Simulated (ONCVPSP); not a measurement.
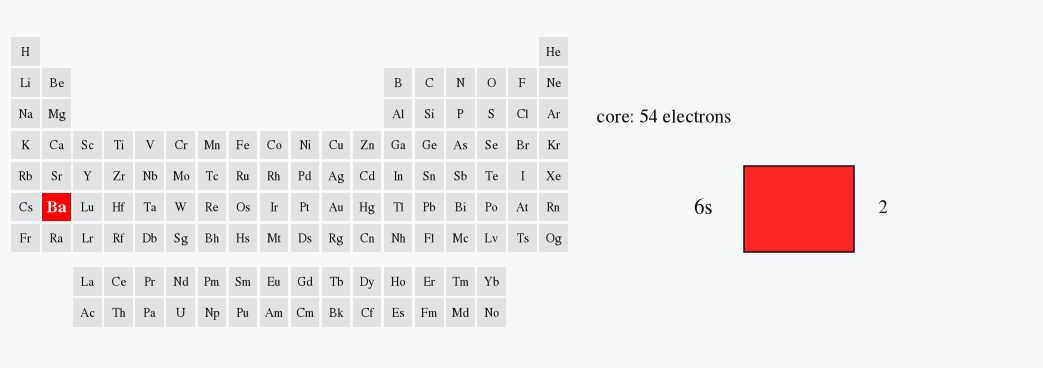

*Left, the place of barium in the periodic table; right, the valence shells of the reference configuration: a box for each of the 2l + 1 orbitals, shaded by the share of the shell that is filled, with the electron count at the right.*

**Run report: Ba, pseudopotential generation**

System: barium (Ba, Z = 56), core [Xe], reference valence 6s2, valence charge 2.
Method: ONCV potential, PW91, scalar-relativistic, made with ONCVPSP 4.0.1.

## Input
```
# ATOM AND REFERENCE CONFIGURATION
# atsym  z   nc   nv     iexc    psfile
  Ba 56.00   11    1  -109134      upf
#
#   n    l    f
    1    0    2.00
    2    0    2.00
    2    1    6.00
    3    0    2.00
    3    1    6.00
    3    2   10.00
    4    0    2.00
    4    1    6.00
    4    2   10.00
    5    0    2.00
    5    1    6.00
    6    0    2.00
#
# PSEUDOPOTENTIAL AND OPTIMIZATION
# lmax
    2
#
#   l,   rc,      ep,       ncon, nbas, qcut
    0    3.15    0.00    4    7    2.60
    1    2.95    0.06    5   10    2.20
    2    2.75    0.39    4    7    3.90
#
# LOCAL POTENTIAL
# lloc, lpopt,  rc(5),   dvloc0
    4    5    2.15    0.00
#
# VANDERBILT-KLEINMAN-BYLANDER PROJECTORs
# l, nproj, debl
    0    2    2.30
    1    2    2.70
    2    2    1.60
#
# MODEL CORE CHARGE
# icmod, fcfact, rcfact
    3    5.50    1.60
#
# LOG DERIVATIVE ANALYSIS
# epsh1, epsh2, depsh
   -2.00    5.00    0.02
#
# OUTPUT GRID
# rlmax, drl
    6.00    0.01
#
# TEST CONFIGURATIONS
# ncnf
    4
# nvcnf
#   n    l    f
    1
    6    0    1.00
#
    1
    6    0    1.50
#
    2
    6    0    1.00
    6    1    1.00
#
    2
    6    0    0.00
    6    1    1.00
#
```

Hardware: 1 CPU thread, shared host.

Launched with:
```bash
oncvpsp.x < Ba.dat > Ba.out
```

## Log (extracts)
```
ONCVPSP  (Optimized Norm-Conservinng Vanderbilt PSeudopotential)
scalar-relativistic version 4.0.1

#   n    l    f        energy (Ha)
    1    0    2.00    -1.3694430E+03
    2    0    2.00    -2.1645765E+02
    2    1    6.00    -1.9410848E+02
    3    0    2.00    -4.5690005E+01
    3    1    6.00    -3.8525817E+01
    3    2   10.00    -2.8118427E+01
    4    0    2.00    -8.9635122E+00
    4    1    6.00    -6.6525673E+00
    4    2   10.00    -3.2975660E+00
    5    0    2.00    -1.2395463E+00
    5    1    6.00    -6.8990205E-01
    6    0    2.00    -1.1984669E-01

Reference configufation results
  iterations    26
  all-electron total energy (Ha)   -8.13663464D+03

Begin loop to  construct optimized pseudo wave functions
and semi-local pseudopoentials for all angular momenta

   Wellstate for l =  0  n =  9
     eigenvalue =   2.1802
     asymptotic potential =   2.6802
     half-point radius =  6.1519

Calculating optimized projector #   1

 for l=   0

    Fraction of norm inside rc  0.139223
    Optimizing pswf for qcut=   2.60 a_B^-1,  ecut=   3.37 Ha

optimize: ERROR ps0norm > uunorm, code will stop
```

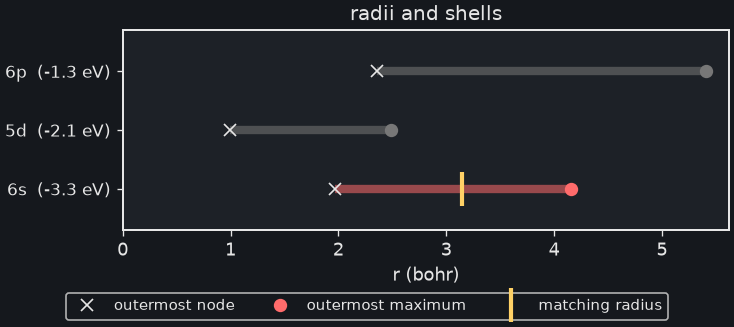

*Outer shells of the all-electron reference atom: each bar runs from the outermost node (or the nucleus) to the outermost maximum of u(r); the tick is the radius chosen for the pseudo-wave. Shells without a tick have no pseudo-wave of their own. Levels, nodes and maxima are from ld1.x, scalar-relativistic.*

- Radii against the shells: 6s: 3.15 bohr, between node and maximum.

## Outcome

| quantity | value |
| --- | --- |
| outcome | ended with an error |
| wall time | 0.57 s |

## What went wrong

The generator stopped with the message “optimize: ERROR ps0norm > uunorm, code will stop”. In words: the continuity conditions at rc already need more norm inside rc than the all-electron wave has, so norm conservation cannot be met. It was at work on the s channel when it stopped.
